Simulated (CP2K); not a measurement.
**AlClF2 (SMILES [F][Al]([F])[Cl]): Pade/SZV-MOLOPT-SR-GTH (core potential)**

Aim: the energy change on altering one bond length of AlClF2 at Pade/SZV-MOLOPT-SR-GTH (core potential), from 2 runs. 

Program for the calculation: CP2K 2026.2.

### Step 1. The system as given

AlClF2 has 4 atoms, charge 0, and is taken as a singlet. As SMILES, `[F][Al]([F])[Cl]`. The shape is that of a PBE0-D4/def2-TZVP optimisation.

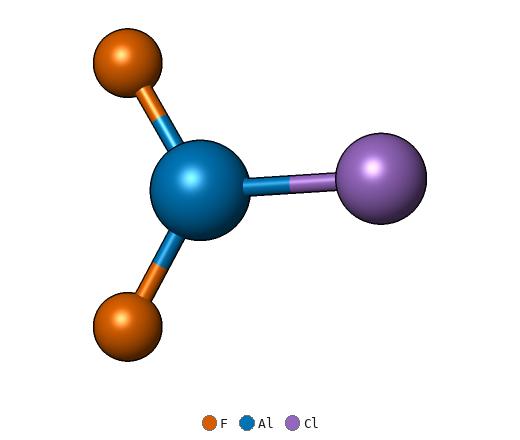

Viewed from a chosen angle; fluorine orange, aluminium blue, chlorine purple.

### Step 2. A single-point energy at Pade/SZV-MOLOPT-SR-GTH (core potential)

The input, mol.inp:

```
&global
 project_name mol
 run_type ENERGY
 print_level MEDIUM
&end global

&force_eval
 method QUICKSTEP
 &dft
  basis_set_file_name BASIS_MOLOPT
  potential_file_name GTH_POTENTIALS
  # Quickstep
  &qs
   method GPW
   eps_default 1.0E-10
  &end qs
  # plane-wave cutoff in Ry
  &mgrid
   cutoff 400
   rel_cutoff 50
   ngrids 4
  &end mgrid
  # no periodic images
  &poisson
   periodic NONE
   poisson_solver MULTIPOLE
  &end poisson
  # SCF settings
  &scf
   scf_guess ATOMIC
   eps_scf 1.0E-06
   max_scf 40
   &ot
    minimizer DIIS
    preconditioner FULL_ALL
   &end ot
   &outer_scf
    eps_scf 1.0E-06
    max_scf 8
   &end outer_scf
  &end scf
  &xc
   &xc_functional PADE
   &end xc_functional
  &end xc
  # extra output
  &print
   &moments
    periodic F
    reference COM
    max_moment 1
   &end moments
   &mo_cubes
    nlumo 3
    nhomo -1
    write_cube F
   &end mo_cubes
   &hirshfeld OFF
   &end hirshfeld
  &end print
 &end dft
 # atoms, cell and kinds
 &subsys
  &cell
   abc 9.3 9.6 9.2
   periodic NONE
  &end cell
  &coord
   UNIT bohr
   F      1.8844349     1.3639287     2.1725047
   Al     0.1309202    -0.0959036     0.1012326
   F      0.5168212    -3.1252669    -0.3111623
   Cl    -2.5321952     1.8572417    -1.9625940
  &end coord
  &topology
   &center_coordinates
   &end center_coordinates
  &end topology
  &kind F
   basis_set SZV-MOLOPT-SR-GTH-q7
   potential GTH-PADE-q7
  &end kind
  &kind Al
   basis_set SZV-MOLOPT-SR-GTH-q3
   potential GTH-PADE-q3
  &end kind
  &kind Cl
   basis_set SZV-MOLOPT-SR-GTH-q7
   potential GTH-PADE-q7
  &end kind
 &end subsys
&end force_eval
```

Run with:

```bash
$ OMP_NUM_THREADS=1 cp2k.psmp mol.inp > mol.out
```

The log of the run:

```text
CP2K| version string:                                       CP2K version 2026.2
[...]
 GLOBAL| Method name                                                        CP2K
[...]
 GLOBAL| Run type                                                         ENERGY
[...]
 DFT| Spin restricted Kohn-Sham (RKS) calculation                            RKS
 DFT| Multiplicity                                                             1
[...]
 DFT| Charge                                                                   0
[...]
 FUNCTIONAL| PADE:
 QS| Method:                                                                 GPW
[...]
 QS| Density cutoff [a.u.]:                                                200.0
[...]
 QS| Relative density cutoff [a.u.]:                                        25.0
[...]
                             - Atoms:                                          4
[...]
                             - Spherical basis functions:                     16
[...]
 Number of electrons:                                                         24
[...]
     1 OT DIIS     0.15E+00    0.3     0.29203688       -64.4727063302 -6.45E+01
[...]
    21 OT DIIS     0.15E+00    0.3     0.00000069       -65.4682440689 -1.89E-11
  *** SCF run converged in    21 steps ***
[...]
  Overlap energy of the core charge distribution:               0.00000001076702
  Self energy of the core charge distribution:               -165.86445609099439
  Core Hamiltonian energy:                                     46.09522787911660
  Hartree energy:                                              67.25114138640704
  Exchange-correlation energy:                                -12.95015725415675
  Total energy:                                               -65.46824406886047
[...]
                     Mulliken Population Analysis
 #  Atom  Element  Kind  Atomic population                           Net charge
       1     F        1          7.515010                             -0.515010
       2     Al       2          1.678736                              1.321264
       3     F        1          7.514706                             -0.514706
       4     Cl       3          7.291547                             -0.291547
 # Total charge                             24.000000                  0.000000
[...]
  Dipole moment [Debye]
    X= -0.1081469E+00 Y=  0.8168063E-01 Z= -0.8687358E-01  Total=      0.1609798
[...]
 HOMO - LUMO gap [eV] :    6.353840
 ENERGY| Total FORCE_EVAL ( QS ) energy [hartree]            -65.468244068860471
[...]
```

Run time: 8.1 s. Hardware: 1 thread of Arm Neoverse V1, shared host; peak memory 0.67 GiB.

### Step 3. The distorted shape

The input, molecule.xyz:

```xyz
4

F      1.136386     0.837635     1.314049
Al     0.069280    -0.050750     0.053570
F      0.273490    -1.653820    -0.164660
Cl    -1.339980     0.982810    -1.038560
```

The input, gas.inp:

```
&GLOBAL
   PROJECT gas
   RUN_TYPE ENERGY
   PRINT_LEVEL MEDIUM
&END

&FORCE_EVAL
   METHOD Quickstep
   &DFT
      BASIS_SET_FILE_NAME BASIS_MOLOPT
      POTENTIAL_FILE_NAME GTH_POTENTIALS
      &QS
         METHOD GPW
         EPS_DEFAULT 1.0E-10
      &END
      &MGRID
         CUTOFF 400
         REL_CUTOFF 50
         NGRIDS 4
      &END
      &POISSON
         PERIODIC NONE
         POISSON_SOLVER MULTIPOLE
      &END
      # SCF settings
      &SCF
         SCF_GUESS ATOMIC
         EPS_SCF 1.0E-06
         MAX_SCF 150
         ADDED_MOS 3
         &DIAGONALIZATION
            ALGORITHM STANDARD
         &END
         &MIXING
            METHOD DIRECT_P_MIXING
            ALPHA 0.4
         &END
      &END
      # exchange and correlation
      &XC
         &XC_FUNCTIONAL PADE
         &END
      &END
      &PRINT
         &MOMENTS
            PERIODIC F
            REFERENCE COM
            MAX_MOMENT 1
         &END
         &MO ON
            ENERGIES T
            OCCUPATION_NUMBERS T
            NDIGITS 6
            &EACH
               QS_SCF 0
            &END
            ADD_LAST NUMERIC
         &END
         &HIRSHFELD OFF
         &END
      &END
   &END
   # structure
   &SUBSYS
      # box in angstrom
      &CELL
         ABC 9.5 9.6 9.4
         PERIODIC NONE
      &END
      &TOPOLOGY
         COORD_FILE_NAME molecule.xyz
         COORD_FILE_FORMAT XYZ
         &CENTER_COORDINATES
         &END
      &END
      &KIND F
         BASIS_SET SZV-MOLOPT-SR-GTH-q7
         POTENTIAL GTH-PADE-q7
      &END
      &KIND Al
         BASIS_SET SZV-MOLOPT-SR-GTH-q3
         POTENTIAL GTH-PADE-q3
      &END
      &KIND Cl
         BASIS_SET SZV-MOLOPT-SR-GTH-q7
         POTENTIAL GTH-PADE-q7
      &END
   &END
&END
```

Run with:

```bash
$ OMP_NUM_THREADS=1 cp2k.psmp -i gas.inp > gas.out 2>&1
```

The log of the run:

```text
CP2K| version string:                                       CP2K version 2026.2
[...]
 GLOBAL| Method name                                                        CP2K
[...]
 GLOBAL| Run type                                                         ENERGY
[...]
 DFT| Spin restricted Kohn-Sham (RKS) calculation                            RKS
 DFT| Multiplicity                                                             1
[...]
 DFT| Charge                                                                   0
[...]
 FUNCTIONAL| PADE:
 QS| Method:                                                                 GPW
[...]
 QS| Density cutoff [a.u.]:                                                200.0
[...]
 QS| Relative density cutoff [a.u.]:                                        25.0
[...]
                             - Atoms:                                          4
[...]
                             - Spherical basis functions:                     16
[...]
 Number of electrons:                                                         24
[...]
     1 P_Mix/Diag. 0.40E+00    0.3     1.83511637       -65.3368059303 -6.53E+01
[...]
    11 DIIS/Diag.  0.96E-06    0.3     0.00000089       -65.4635420255 -1.14E-09
  *** SCF run converged in    11 steps ***
[...]
  Overlap energy of the core charge distribution:               0.00000000581890
  Self energy of the core charge distribution:               -165.86445609099439
  Core Hamiltonian energy:                                     45.82841521224894
  Hartree energy:                                              67.45907144043726
  Exchange-correlation energy:                                -12.88657259301644
  Total energy:                                               -65.46354202550575
[...]
                     Mulliken Population Analysis
 #  Atom  Element  Kind  Atomic population                           Net charge
       1     F        1          7.461227                             -0.461227
       2     Al       2          1.754697                              1.245303
       3     F        1          7.507779                             -0.507779
       4     Cl       3          7.276297                             -0.276297
 # Total charge                             24.000000                 -0.000000
[...]
  Dipole moment [Debye]
    X= -0.4865244E+00 Y= -0.1521745E+00 Z= -0.5137683E+00  Total=      0.7237548
 ENERGY| Total FORCE_EVAL ( QS ) energy [hartree]            -65.463542025505745
[...]
```

It took 4.8 s on 1 thread of Arm Neoverse V1, shared host; peak memory 0.68 GiB.

### Step 4. Summary of results

At Pade/SZV-MOLOPT-SR-GTH (core potential):

| quantity | value |
| --- | --- |
| first shape: total energy | -65.46824 Eh |
| first shape: dipole moment | 0.16 D |
| first shape: HOMO energy | -7.96 eV |
| first shape: LUMO energy | -1.61 eV |
| first shape: HOMO–LUMO gap | 6.35 eV |
| distorted shape: total energy | -65.46354 Eh |
| distorted shape: dipole moment | 0.72 D |
| distorted shape: HOMO energy | -7.90 eV |
| distorted shape: LUMO energy | -2.12 eV |
| distorted shape: HOMO–LUMO gap | 5.79 eV |
| energy change with the F1–Al2 bond stretched from 1.631 to 1.875 Å | 0.128 eV |

In words: With the F1–Al2 bond stretched from 1.631 to 1.875 Å the energy rises by 0.13 eV (12.3 kJ/mol). The first shape isn't relaxed at this level, so the change isn't measured from a minimum. The minimal basis adds a large error of its own.
